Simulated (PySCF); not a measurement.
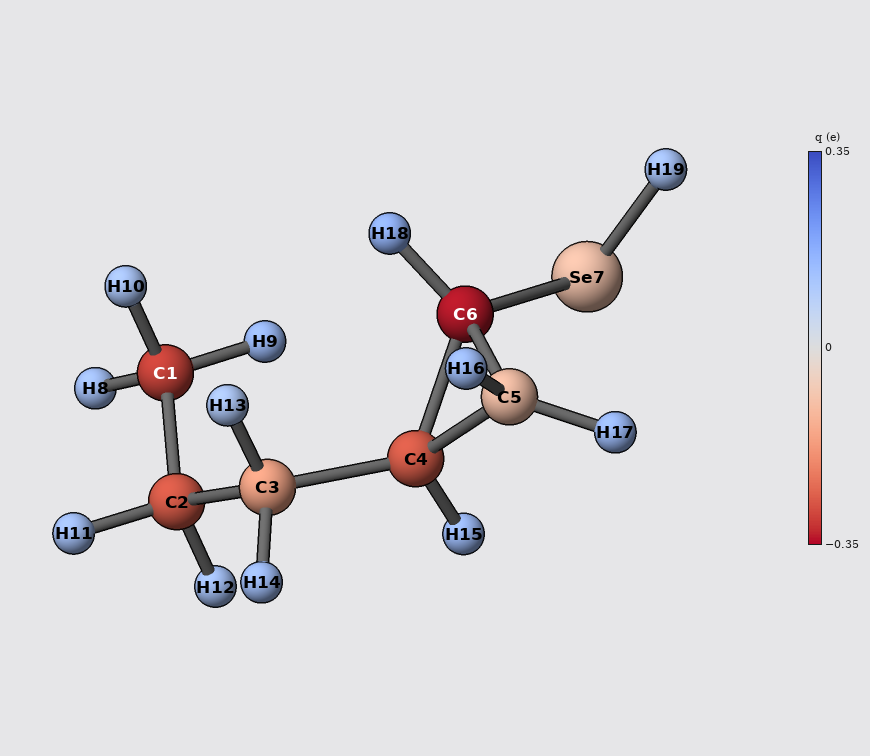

Atoms are coloured by their Mulliken charges. The computed structure is the end point of a PBE0-D3(BJ)/def2-SVP optimisation. No frequency run is at hand to confirm it as a minimum. Properties computed with PBE0/pcSseg-1, gas phase (PySCF 2.14.0).

Give the Mulliken charges atom by atom.

```json
{"atom": "C1", "value (e)": "−0.30"}
{"atom": "C2", "value (e)": "−0.26"}
{"atom": "C3", "value (e)": "−0.15"}
{"atom": "C4", "value (e)": "−0.26"}
{"atom": "C5", "value (e)": "−0.09"}
{"atom": "C6", "value (e)": "−0.33"}
{"atom": "Se7", "value (e)": "−0.09"}
{"atom": "H8", "value (e)": "0.12"}
{"atom": "H9", "value (e)": "0.13"}
{"atom": "H10", "value (e)": "0.11"}
{"atom": "H11", "value (e)": "0.12"}
{"atom": "H12", "value (e)": "0.12"}
{"atom": "H13", "value (e)": "0.10"}
{"atom": "H14", "value (e)": "0.13"}
{"atom": "H15", "value (e)": "0.13"}
{"atom": "H16", "value (e)": "0.13"}
{"atom": "H17", "value (e)": "0.13"}
{"atom": "H18", "value (e)": "0.15"}
{"atom": "H19", "value (e)": "0.11"}
```

Mulliken values depend strongly on the basis set and can even reverse the polarity of a bond.

Timing: the PBE0/pcSseg-1 NMR shielding run behind this (19 atoms in its input) took 33 s (wall time) on one thread (processor not recorded).
